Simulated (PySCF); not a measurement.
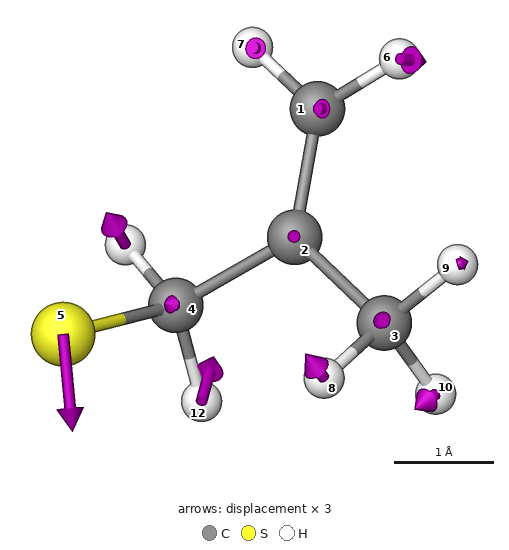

A relaxation of C₄H₇S (charge −1). The starting structure is drawn; purple arrows show the displacements, magnified 3 times. The two geometries are superimposed by the best rigid fit.

The picture is a ball-and-stick view, seen at a tilt.

The start comes from GFN2-xTB.

All numbers below come from PBE0-D3(BJ)/def2-SVP geometry optimisation, gas phase (PySCF 2.14.0, density-fitted response routines). 

What did the optimiser do to the structure, and how much energy did it gain?

The energy falls by 0.092 eV in 6 geometry steps. Largest force component: 0.66 eV/Å at the start, 0.018 eV/Å at the end. The largest move after the best rigid fit is that of the S atom, 0.33 Å. Largest moves by element: S 0.33 Å, H 0.24 Å, C 0.07 Å. Near-neighbour distances that change, for instance: C–C 1.486 → 1.506 Å, C–H 1.079 → 1.096 Å, C–C 1.330 → 1.343 Å, C–H 1.094 → 1.106 Å. Bond angles that change, for instance: C–C–S 107.5° → 112.5°, C–C–H 111.4° → 107.2°, C–C–H 111.5° → 107.9°.

Limits of the set-up: the basis has no diffuse functions, which an anion needs.

Cost: the PBE0-D3(BJ)/def2-SVP geometry optimisation behind this (12 atoms in its input) took 26 s of wall time on one thread (processor not recorded).
